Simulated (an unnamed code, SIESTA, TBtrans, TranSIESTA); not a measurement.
# Transport through 3 layers of BaO(001) between Ca(100) leads (relaxed at zero bias, lead layers held), part 2 of 6

Aim: how much does the transmission of 3 layers of BaO(001) between Ca(100) leads (relaxed at zero bias, lead layers held) hang on the level of theory? The current runs along the third cell vector; the first and last atoms are layers of the leads.

SIESTA 5.4.2, the unnamed code, TranSIESTA 5.4.2 and TBtrans 5.4.2; PBE, numerical atomic orbitals (DZP), PseudoDojo norm-conserving files converted to PSML; other levels are named step by step (the session's first sound run).

So far. Step 2 (Relaxation with the leads held): The path lists 14 of the run's 15 geometries; the energy of the last one is missing from the table. From the first geometry to the last the energy changes by -0.396 eV.

## Step 3: The same cell by plane waves

This step: PBE, plane waves with PAW; transmission by layers (unnamed code).

Plane waves have no basis tied to the atoms, so this run checks the orbital bases from outside. It uses PAW potentials and a periodic cell whose end atoms stand for the leads. Level: PBE, plane waves with PAW; transmission by layers.

The input, input.yaml:

```yaml
crystal:
  lattice:
    - [3.9032294321, 0.0, 0.0]
    - [0.0, 3.9032294321, 0.0]
    - [0.0, 0.0, 43.52]
  atoms:
    - { symbol: Ca, position: [0.0, 0.0, 0.0317095588] }
    - { symbol: Ca, position: [0.5000000729, 0.5000000729, 0.0951286765] }
    - { symbol: Ca, position: [0.0, 0.0, 0.1585477941] }
    - { symbol: Ca, position: [0.5000000729, 0.5000000729, 0.2219669118] }
    - { symbol: Ca, position: [6.25e-08, 6.18e-08, 0.2825068843] }
    - { symbol: Ca, position: [0.4999999913, 0.5000000031, 0.3413914736] }
    - { symbol: O, position: [0.5000001012, 0.5000000971, 0.4031314711] }
    - { symbol: Ba, position: [1.522e-07, 1.883e-07, 0.4027809821] }
    - { symbol: O, position: [1.578e-07, 1.346e-07, 0.4683167356] }
    - { symbol: Ba, position: [0.5000000463, 0.5000000562, 0.4682744472] }
    - { symbol: O, position: [0.5000001062, 0.5000001351, 0.5334721339] }
    - { symbol: Ba, position: [1.531e-07, 1.565e-07, 0.5337618365] }
    - { symbol: Ca, position: [0.5000001221, 0.5000001175, 0.595224592] }
    - { symbol: Ca, position: [6.94e-08, 7.57e-08, 0.6546718604] }
    - { symbol: Ca, position: [0.499999961, 0.4999999647, 0.7160704637] }
    - { symbol: Ca, position: [0.0, 0.0, 0.7780330884] }
    - { symbol: Ca, position: [0.5000000729, 0.5000000729, 0.841452206] }
    - { symbol: Ca, position: [0.0, 0.0, 0.9048713237] }
    - { symbol: Ca, position: [0.5000000729, 0.5000000729, 0.9682904414] }
kpoints:
  mp_grid: { grid: [8, 8, 1] }
hamiltonian:
  xc: pbe
scf:
  occupations: { method: fermi_dirac, width: 0.05 }
output:
  transmission: { leads: [[0, 2]], e_range: [-1.0, 1.0], de: 0.04, kmesh: [14, 14] }
  write_potential: true
  write_density: true
  volumetric_format: npy
```

The run is started by

```bash
$ dft run input.yaml --threads 4 --pin off --max-ram 14336MiB --backend cpu --events-out ev --progress --plain --runs-dir out
```

Numbers of over 12 decimals in the logs are rounded to 6 here.

The log of the run:

```text
Warning: the atoms were moved onto the symmetric positions of the space group found under crystal.symmetry.tolerance 1.0e-5 (fractional; no operation is sought that the atoms, as they stand in a round, miss by more than twice it, and no atom is moved by as much as it), and the run uses the moved positions. Before a round's move an operation carried an atom to 1.17e-6 Å from where it should land, the largest such dist [...]
Engine: dft, aarch64-unknown-linux-gnu
Pseudopotentials: kind: paw
Pseudopotential: Ca, paw, valence charge 10, recommended cutoff 420 eV (normal), Ca.paw
Pseudopotential: O, paw, valence charge 6, recommended cutoff 420 eV (normal), O.paw
Pseudopotential: Ba, paw, valence charge 10, recommended cutoff 420 eV (normal), Ba.paw
Functional definition: PBE
  parameter kappa = 0.804
  parameter beta = 0.066725
  exchange = pbe_x(kappa = kappa, mu = beta*pi^2/3)
  correlation = pbe_c(beta = beta)
Crystal: 19 atoms, lattice volume = 663.036 Å³
Basis set: ecut = 420 eV, 13073 PW (Γ)
Bands: 108, of which v1, the nominal top of the filled ones, is band 89 counted from 1 (88 counted from 0)
Symmetry: 8 space group operations
Space group: P4mm (ITA 99), of the structure as read, at distance tolerance 8.7e-5 Å
k-points: 15 of 64
Non-local potential: Ca, projectors of the file, l = 0: 3, l = 1: 2, l = 2: 2
Non-local potential: O, projectors of the file, l = 0: 2, l = 1: 2, l = 2: 1
Non-local potential: Ba, projectors of the file, l = 0: 3, l = 1: 2, l = 2: 2, l = 3: 2
PAW form: soft (Blöchl's): semilocal exchange-correlation on the pseudo side does not see the compensation charge
PAW one-centre angular grid: Ca, 110 points (default); XC on 64 Gauss nodes
PAW one-centre angular grid: O, 110 points (default); XC on 64 Gauss nodes
PAW one-centre angular grid: Ba, 194 points (default); XC on 64 Gauss nodes
Initial density: superposition of atomic densities (neutral atoms: chi_scale 0, normalization atom), corrected by the library's trained network
Initial wavefunctions: pseudopotential atomic-orbital guess
Functional: x = pbe(κ = 0.804, μ = 0.219515), c = pbe(β = 0.066725)
SCF iter   1: F=—  HF=-43177.716577 eV  |F-HF|=—  |Δ(HF+E_count)|=         —  Δρ=4.76e-3  dr2=4.12e1  ethr=1.77e-3  ⟨swp⟩=14.6  Hψ=9619  notcnv=0  defer=5
preconditioner: auto → Kerker (q_TF=auto, 2.191 Å⁻¹)  [metal: Δε(μ)=0.016 eV  Ē_g=3.159 eV  σ=0.050 eV  W_gap=0.08  n_scr=114 (ndim 8)  ℏωp=9.6 eV  f_vac=0.000  D(μ)=19.87/eV (n_scr^D=152)]
SCF iter   2: F=—  HF=-43177.562787 eV  |F-HF|=—  |Δ(HF+E_count)|=   1.54e-1  Δρ=2.57e-3  dr2=1.32e1  ethr=1.77e-3  ⟨swp⟩=1.1  Hψ=1877  notcnv=0  defer=2
SCF iter   3: F=—  HF=-43177.462767 eV  |F-HF|=—  |Δ(HF+E_count)|=   1.00e-1  Δρ=1.66e-3  dr2=1.14e0  ethr=1.77e-3  ⟨swp⟩=1.2  Hψ=1870  notcnv=0  defer=2
SCF iter   4: F=—  HF=-43177.445872 eV  |F-HF|=—  |Δ(HF+E_count)|=   1.69e-2  Δρ=2.41e-3  dr2=1.09e-1  ethr=6.41e-4  ⟨swp⟩=2.5  Hψ=2407  notcnv=0  defer=5
SCF iter   5: F=—  HF=-43177.437813 eV  |F-HF|=—  |Δ(HF+E_count)|=   8.06e-3  Δρ=6.24e-4  dr2=1.30e-2  ethr=6.11e-5  ⟨swp⟩=2.1  Hψ=2249  notcnv=0  defer=9
SCF iter   6: F=—  HF=-43177.436465 eV  |F-HF|=—  |Δ(HF+E_count)|=   1.35e-3  Δρ=2.23e-4  dr2=2.53e-3  ethr=7.30e-6  ⟨swp⟩=2.1  Hψ=1962  notcnv=0  defer=9
SCF iter   7: F=—  HF=-43177.436396 eV  |F-HF|=—  |Δ(HF+E_count)|=   6.81e-5  Δρ=1.83e-4  dr2=5.76e-4  ethr=1.42e-6  ⟨swp⟩=2.0  Hψ=2034  notcnv=0  defer=9
SCF iter   8: F=—  HF=-43177.436348 eV  |F-HF|=—  |Δ(HF+E_count)|=   4.83e-5  Δρ=1.37e-4  dr2=2.64e-4  ethr=3.24e-7  ⟨swp⟩=2.0  Hψ=2247  notcnv=0  defer=9
SCF iter   9: F=—  HF=-43177.436314 eV  |F-HF|=—  |Δ(HF+E_count)|=   3.42e-5  Δρ=3.14e-5  dr2=3.36e-5  ethr=1.48e-7  ⟨swp⟩=2.0  Hψ=2118  notcnv=0  defer=9
SCF iter  10: F=—  HF=-43177.436621 eV  |F-HF|=—  |Δ(HF+E_count)|=   3.07e-4  Δρ=1.33e-5  dr2=3.82e-5  ethr=1.89e-8  ⟨swp⟩=2.1  Hψ=2297  notcnv=0  defer=9
SCF iter  11: F=—  HF=-43177.436619 eV  |F-HF|=—  |Δ(HF+E_count)|=   1.42e-6  Δρ=4.85e-6  dr2=3.44e-6  ethr=1.89e-8  ⟨swp⟩=1.6  Hψ=1654  notcnv=0  defer=9
SCF iter  12: F=-43177.436619 eV  HF=-43177.436619 eV  |F-HF|=4.66e-8  |Δ(HF+E_count)|=   8.06e-8  Δρ=1.80e-6  dr2=5.92e-8  ethr=5.62e-11  ⟨swp⟩=7.9  Hψ=6697  notcnv=0
SCF 1 converged in 12 iterations: F = -43177.436619 eV  dr2 = 5.92e-8
  greatest PAW one-centre occupation: 0.996 electrons in one spin orbital (limit 2), on the Ca atom at site 14 (counted from 0), in its partial waves of l = 0
transmission: 234 of 2340 steps passed
transmission: 468 of 2340 steps passed
[...]
transmission: 2340 of 2340 steps passed
SCF converged after 12 iterations
Free energy (F): -43177.436619 eV
Harris-Foulkes:  -43177.436619 eV  (|F-HF|=4.66e-8)
Internal energy: -43177.277978 eV  (E = F + TS)
E sigma→0 (E₀):  -43177.357299 eV
Entropy (-TS):   -0.158641 eV (-8.350 meV/atom)
Fermi energy:    6.225255 eV
--- Per-component energies (eV) ---
  E_band       = -2373.952022
  E_kinetic    = 4618.059401
  E_local      = -22050.612531  (includes V_loc(G=0)·N_el)
  E_nonlocal   = 1142.946550
  E_hartree    = 8933.269411
  E_xc         = -2499.170660
  E_vxc        = -2900.410623  (∫ρ·V_xc dr)
  E_paw        = -27307.291191  (= ΣΔE_a)
  E_vpaw       = -1050.504910  (= ΣTr[D̂ρ^β])
  E_aug_tail   = 0.007027  (compensation charges beyond the density's cutoff)
  E_ewald      = -6014.485986
  E_smearing   = -0.158641  (= −TS)
  E_closure    = 0.000000  (closes the sum)
  Σ components = -43177.436619   (vs F -43177.436619, Δ=0.00e0)
--- Band table (eV; the first three rows and the last of 15) ---
  k-point 0: bands = [... 85 lower, 4.8554, 5.1862, 5.5355, 5.7112, 6.2241, 6.5245, 6.8098, 6.8938, ... 15 higher]
  k-point 1: bands = [... 85 lower, 4.9987, 5.3323, 5.6784, 5.8561, 6.5157, 6.6633, 6.8119, 6.8929, ... 15 higher]
  k-point 2: bands = [... 85 lower, 5.3819, 5.7180, 6.0587, 6.2167, 6.5388, 6.5669, 6.6006, 6.6611, ... 15 higher]
  k-point 14: bands = [... 85 lower, 6.1316, 6.1798, 6.2792, 6.3416, 6.3885, 6.4034, 6.8121, 6.8121, ... 15 higher]
--- Transmission ---
  basis      : 137 plane waves across, 65 finite elements along
  points     : 36, standing for a mesh of 14 x 14
  energies   : 51 from -1.000000 to 1.000000 eV about the Fermi level, 0.040000 eV apart; the leads are filled to 0.000000 eV, and channels, transmission and decay are at 0.000000 eV
  crystal 0  : Ca2, at the sites [0, 2], period 5.5200 Å, over 22.08 Å; its Hamiltonian steps by up to 3.8 meV
    offset         : up to 0.0000 Å between an atom of the period and one for which it stands
    channels       : 1.397959e0 a spin
    conductance    : none, the energies end too early or step too widely for 300 K: set another output.transmission.e_range or a lower de, or, where they end at an eighth of basis.ecutwfc, a higher one
    slowest decay  : 0.0481 /Å at (0.2143, 0.0714)
  junction   : crystal 0 to crystal 0, 2.06 to 40.06 Å
    transmission   : 7.260311e-2 a spin
    conductance    : none, the energies end too early or step too widely for 300 K: set another output.transmission.e_range or a lower de, or, where they end at an eighth of basis.ecutwfc, a higher one
```

Run time: 5.1 min. Hardware: 4 threads of Arm Neoverse V1, shared host; peak memory 2 GiB; 16 min of CPU time.

Reading the cycles: dr2 is the Hartree energy of the density residual (eV), the measure of convergence; HF is the Harris–Foulkes estimate of the energy, which meets the free energy F at convergence.

This step gave:

| Quantity | Value |
| --- | --- |
| free energy | -43177.4366 eV |
| transmission at the Fermi level | 0.07260 |

One spin. The transmission by energy, zero at the Fermi level:

```csv
energy (eV),transmission
-1.000,0.0136
-0.880,0.0136
-0.760,0.0132
-0.640,0.0137
-0.520,0.0133
-0.400,0.0150
-0.280,0.0142
-0.160,0.0124
-0.040,0.107
0.000,0.0726
0.040,0.0804
0.160,0.0288
0.280,0.0530
0.400,0.129
0.520,0.184
0.640,0.256
0.720,0.300
0.760,0.260
0.800,0.296
0.880,0.264
0.960,0.339
1.000,0.293
```

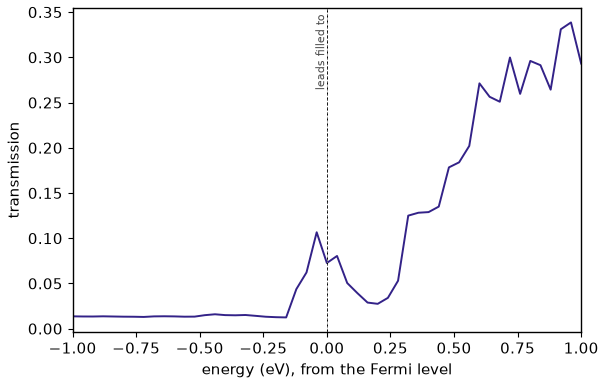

Transmission against energy.

One spin. Open channels of the lead against energy, zero at the Fermi level:

```
energy (eV)  open channels of the lead
     -1.000                      0.985
     -0.880                      0.985
     -0.760                       1.05
     -0.640                      0.964
     -0.520                      0.944
     -0.400                      0.949
     -0.280                      0.929
     -0.160                      0.827
     -0.040                       1.44
      0.000                       1.40
      0.040                       1.30
      0.160                      0.929
      0.280                          1
      0.400                       1.24
      0.520                       1.41
      0.640                       1.51
      0.760                       1.22
      0.880                       1.44
      1.000                       1.42
```

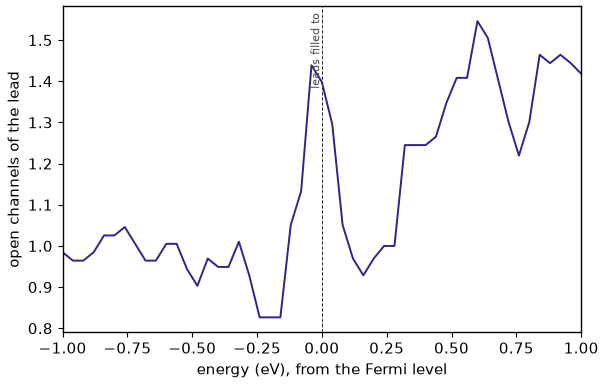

Open channels of the lead, plotted against energy.

The transmission at the Fermi level is 0.0726.

## Step 4: Bulk run of the lead

This step: PBE, numerical atomic orbitals (DZP), PseudoDojo norm-conserving files converted to PSML; periodic bulk run (SIESTA 5.4.2).

System of this step: principal layer of the lead. The cell holds 4 atoms: 4 Ca. Cell: a = 3.903 Å, b = 3.903 Å, c = 11.040 Å, α = 90.0°, β = 90.0°, γ = 90.0°. The structure's axis is c.

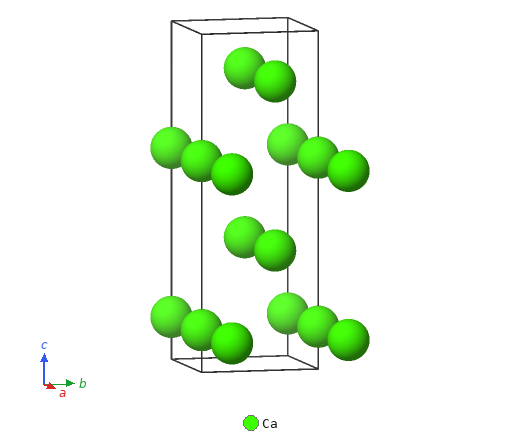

The cell of this step (calcium green). 2×1×1 cells are drawn. Some periodic images of atoms are drawn too.

First the electrode alone: a periodic run of one principal layer, saved for the self-energies. Its Fermi level is the reference for all that follows.

The input, ELEC.fdf:

```
SystemLabel ELEC
NumberOfAtoms 4
NumberOfSpecies 3
%block ChemicalSpeciesLabel
  1 20 Ca
  2 8 O
  3 56 Ba
%endblock ChemicalSpeciesLabel
LatticeConstant 1.0 Ang
%block LatticeVectors
  3.903229 0.000000 0.000000
  0.000000 3.903229 0.000000
  0.000000 0.000000 11.040000
%endblock LatticeVectors
AtomicCoordinatesFormat Ang
%block AtomicCoordinatesAndAtomicSpecies
  0.000000 0.000000 1.380000 1
  1.951615 1.951615 4.140000 1
  0.000000 0.000000 6.900000 1
  1.951615 1.951615 9.660000 1
%endblock AtomicCoordinatesAndAtomicSpecies
XC.Functional GGA
XC.Authors PBE
PAO.BasisSize DZP
PAO.EnergyShift 0.01 Ry
PAO.SplitNorm 0.15
Mesh.Cutoff 300 Ry
ElectronicTemperature 300 K
Spin non-polarized
MaxSCFIterations 200
SCF.MustConverge true
SCF.DM.Tolerance 0.0001
SCF.H.Tolerance 0.001 eV
SCF.Mixer.Method Pulay
SCF.Mixer.Weight 0.05
SCF.Mixer.History 10
WriteMullikenPop 1
%block kgrid.MonkhorstPack
  8 0 0 0.0
  0 8 0 0.0
  0 0 10 0.0
%endblock kgrid.MonkhorstPack
Diag.ParallelOverK true
TS.HS.Save true
TS.DE.Save true
```

The run is started by

```bash
$ OMP_NUM_THREADS=1 mpirun -n 4 siesta ELEC.fdf > dzp.lead.out
```

The log of the run:

```text
[set-up: chosen lines alone; mixer, timer, moment and ruler lines and repeats of a warning are left out throughout]
                           *  WELCOME TO SIESTA  *
reinit: Reading from file ELEC.fdf
reinit: System Label: ELEC
Semicore shell(s) with  8 electrons included in the valence for Ca
Semicore shell(s) with  8 electrons included in the valence for Ba
%block PAO.Basis                 # Define Basis set
# WARNING: This information might be incomplete!
Ca                    4                    # Species label, number of l-shells
 n=3   0   1                         # n, l, Nzeta
   3.189
   1.000
 n=4   0   2                         # n, l, Nzeta
   8.412      6.393
   1.000      1.000
 n=3   1   1                         # n, l, Nzeta
   3.626
   1.000
 n=4   1   1                         # n, l, Nzeta
   8.412
   1.000
O                     2                    # Species label, number of l-shells
 n=2   0   2                         # n, l, Nzeta
   3.532      2.299
   1.000      1.000
 n=2   1   2 P   1                   # n, l, Nzeta, Polarization, NzetaPol
   4.300      2.782
   1.000      1.000
Ba                    4                    # Species label, number of l-shells
 n=5   0   1                         # n, l, Nzeta
   3.968
   1.000
 n=6   0   2                         # n, l, Nzeta
   9.372      7.261
   1.000      1.000
 n=5   1   1                         # n, l, Nzeta
   4.677
   1.000
 n=6   1   1                         # n, l, Nzeta
   9.372
   1.000
%endblock PAO.Basis
siesta: System type = bulk
initatomlists: Number of atoms, orbitals, and projectors:      4    36    72
redata: Spin configuration                          = none
redata: Mesh Cutoff                                 =   300.0000 Ry
redata: Max. number of SCF Iter                     =      200
Total number of electrons:    40.000000
siesta: k-grid: Number of k-points = 360
Attempting to read DM from file... Failed...
InitMesh: MESH = 48 x 48 x 120 = 276480
InitMesh: Mesh cutoff (required, used) =   300.000   326.532 Ry
[...]
iscf     Eharris(eV)        E_KS(eV)     FreeEng(eV)     dDmax    Ef(eV) dHmax(eV)
   scf:    1    -4199.940988    -4208.191082    -4208.196575  0.452945 -3.006179  2.286814
   scf:    2    -4208.242110    -4208.216678    -4208.222169  0.010411 -3.011480  2.144781
   scf:    3    -4208.542277    -4208.395917    -4208.401301  0.141902 -3.088090  0.026176
   scf:    4    -4208.388856    -4208.392705    -4208.398068  0.019112 -3.102253  0.294069
   scf:    5    -4208.398595    -4208.395935    -4208.401321  0.017819 -3.094034  0.003368
mix: Pulay -- inversion failed, > SVD [rank/size] 2 / 4
   scf:    6    -4208.395936    -4208.395936    -4208.401321  0.000205 -3.093938  0.000046
   scf:    7    -4208.395936    -4208.395936    -4208.401321  0.000002 -3.093937  0.000029
SCF Convergence by DM+H criterion
max |DM_out - DM_in|         :     0.0000023582
max |H_out - H_in|      (eV) :     0.0000292569
SCF cycle converged after 7 iterations
[...]
siesta: E_KS(eV) =            -4208.3959
[...]
Max    0.000001    constrained
[...]
siesta: Final energy (eV):
siesta:  Band Struct. =   -1075.701957
siesta:       Kinetic =    1411.203488
siesta:       Hartree =    1051.393679
siesta:         Edftu =       0.000000
siesta:       Eso     =       0.000000
siesta:    Ext. field =       0.000000
siesta:         Exch. =    -734.808490
siesta:         Corr. =     -53.410387
siesta:     Bulk bias =       0.000000
siesta:   Exch.-corr. =    -788.218877
siesta:  Ion-electron =   -3847.637921
siesta:       Ion-ion =   -2035.136305
siesta:       Ekinion =       0.000000
siesta: D3 dispersion =       0.000000
siesta:         Total =   -4208.395936
siesta:         Fermi =      -3.093937
[...]
WARNING: BASIS_ENTHALPY and BASIS_HARRIS_ENTHALPY files are deprecated. They will be removed in future releases.
[...]
Mulliken Atomic Populations:
Atom #   charge [q] valence [e]  Species
     1    -0.000000   10.000000  Ca
     2     0.000000   10.000000  Ca
     3    -0.000000   10.000000  Ca
     4     0.000000   10.000000  Ca
--------------------
 Total    -0.000000
[...]
Job completed
Job completed
```

This step gave:

| Quantity | Value |
| --- | --- |
| free energy | -4208.4013 eV |
| Fermi energy | -3.094 eV |
| orbitals | 36 |
| largest coupling past the next principal layer | 0 eV |

SIESTA lists orbital radii in bohr. The longest on the lead's atoms, 8.41 bohr, is 4.45 Å, so two such orbitals overlap up to 8.90 Å; the nearest atoms of layers two apart are 14.07 Å apart. The projectors of the pseudopotentials let the Hamiltonian reach a little farther than the overlap.

The open system couples each principal layer to its neighbours alone. The stored Hamiltonian has no element past the next layer.

(Continued in part 3 of 6.)

[Logs are printed without paths, hosts, clocks, repeated set-up lines and the standing remarks that a program may print on its own settings, such as how far it seeks lower states.]

[Hosts, paths, dates, database ids (printed as entryN), source tags and the programs' standing remarks are cut or masked in the printed files.]

[The hand estimate by Mott's formula is printed only where it lies within 25 % of the full integral.]
